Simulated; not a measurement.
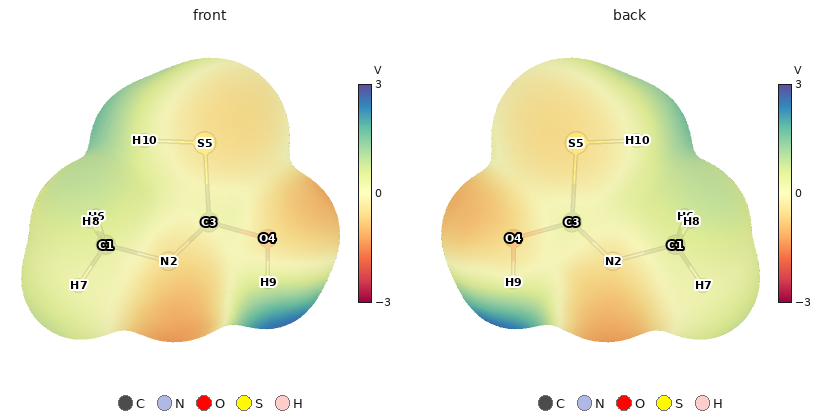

*C2H5NOS (SMILES CN=C(O)S). The molecular electrostatic potential painted on the density surface at 0.002 e/bohr³, seen from the front and from behind; the colour scale runs from red (negative) to blue (positive).*

Geometry: PBE0-D4/def2-TZVP.

The calculation used an electronic-structure code, RKS PBE0-D4/def2-TZVPP.

| atom | x (Å) | y (Å) | z (Å) |
| --- | --- | --- | --- |
| C | 0.5833 | 0.3096 | 1.1808 |
| N | -0.1189 | -0.6801 | 0.4144 |
| C | -0.4756 | -0.4673 | -0.7704 |
| O | -1.1335 | -1.4024 | -1.4765 |
| S | -0.2660 | 0.9542 | -1.7981 |
| H | 1.5506 | 0.5705 | 0.7313 |
| H | 0.7812 | -0.0823 | 2.1786 |
| H | 0.0004 | 1.2327 | 1.2987 |
| H | -1.2280 | -2.1590 | -0.8805 |
| H | 0.3894 | 1.6731 | -0.8754 |

Question: Where is the surface potential most negative and most positive?

Answer: The most negative region (about −1.3 V, or −30 kcal/mol for a unit charge) lies over N2, the most positive (about +2.5 V, or +58 kcal/mol for a unit charge) over H9. N2 is a likely acceptor of a hydrogen bond.

Cost: the PBE0-D4/def2-TZVPP single point behind this (10 atoms in its input) took 1.4 s (wall time) on 4 threads of Intel Xeon 6975P-C. Command: `dft run in.yaml --threads 4 --pin off --events-out ev --progress --plain --max-ram 10444MiB`. The host was shared with other jobs. The program was a development build.
